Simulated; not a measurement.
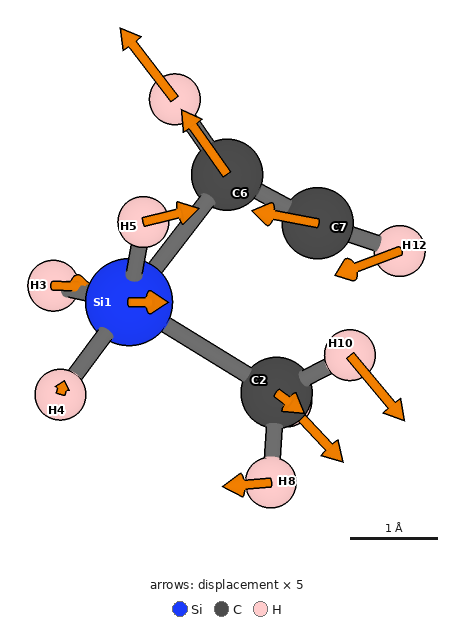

This is a constrained relaxation of C₃H₈Si. The starting structure is drawn; orange arrows show the displacements, magnified 5 times. The two geometries are superimposed by the best rigid fit.

The picture is a ball-and-stick view, seen at a tilt.

The reaction that was planned forms Si1–C6, C2–C7 and breaks Si1–C2 (atoms numbered from 1 in input order).

Computed with RKS PBE0-D4/def2-SVP. Set-up: held fixed: the distance between atoms 1 (Si) and 6 (C), the distance between atoms 2 (C) and 7 (C), the distance between atoms 1 (Si) and 2 (C), counting from 1; force threshold 0.08 eV/Å; at most 120 steps.

Question: What happened in the run?

Answer: The largest move after the best rigid fit is that of an H atom, 0.21 Å. Largest moves by element: H 0.21 Å, C 0.19 Å, Si 0.10 Å. Among the contacts that change: H–Si 1.493 → 1.535 Å, H–Si 1.471 → 1.503 Å, C–H 1.055 → 1.078 Å, C–H 1.080 → 1.099 Å. Among the angles between lasting bonds that change: Si–C–C 105.0° → 90.9°, C–Si–C 79.2° → 87.8°, Si–C–H 111.0° → 102.6°. The optimiser took 7 steps. The run took roughly 40 core-seconds on a shared host.
